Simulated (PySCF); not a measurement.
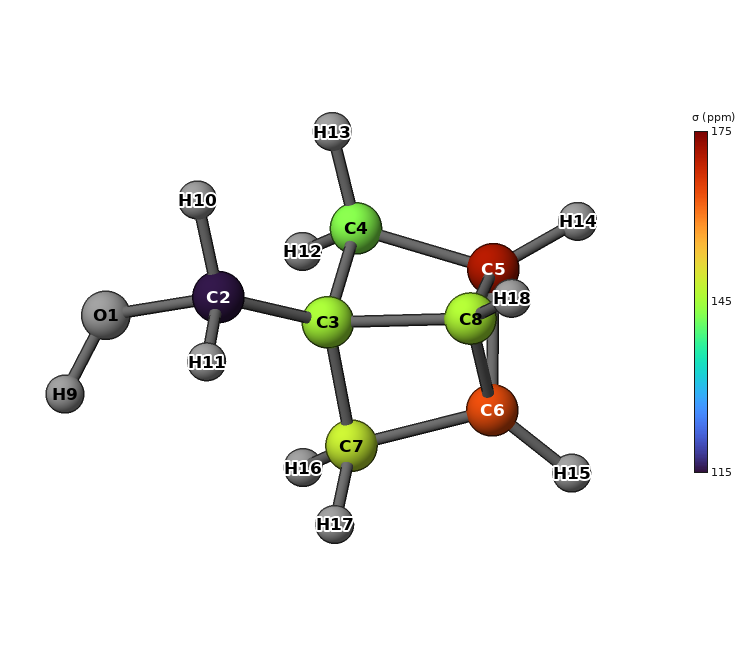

Atoms are coloured by their isotropic NMR shieldings (C only, the others grey). Geometry: a frame of a GFN2-xTB molecular-dynamics simulation, not a minimum. Method: GIAO PBE0/pcSseg-1 NMR shielding, non-relativistic, gas phase (PySCF 2.14.0).

Which C atom is the most shielded (lowest chemical shift)?

Answer. C5 (170.3 ppm).

Which C atom is the least shielded (highest chemical shift)?

Answer. C2 (115.6 ppm).

How wide is the range of C shifts?

Answer. 54.7 ppm.

Give the isotropic NMR shieldings of the C atoms atom by atom.

```tsv
atom	σ (ppm)
C2	115.6
C3	145.6
C4	143.1
C5	170.3
C6	164.0
C7	148.4
C8	146.2
```

Run time: the PBE0/pcSseg-1 NMR shielding run behind this (18 atoms in its input) took 89 s of wall time on one thread (processor not recorded).
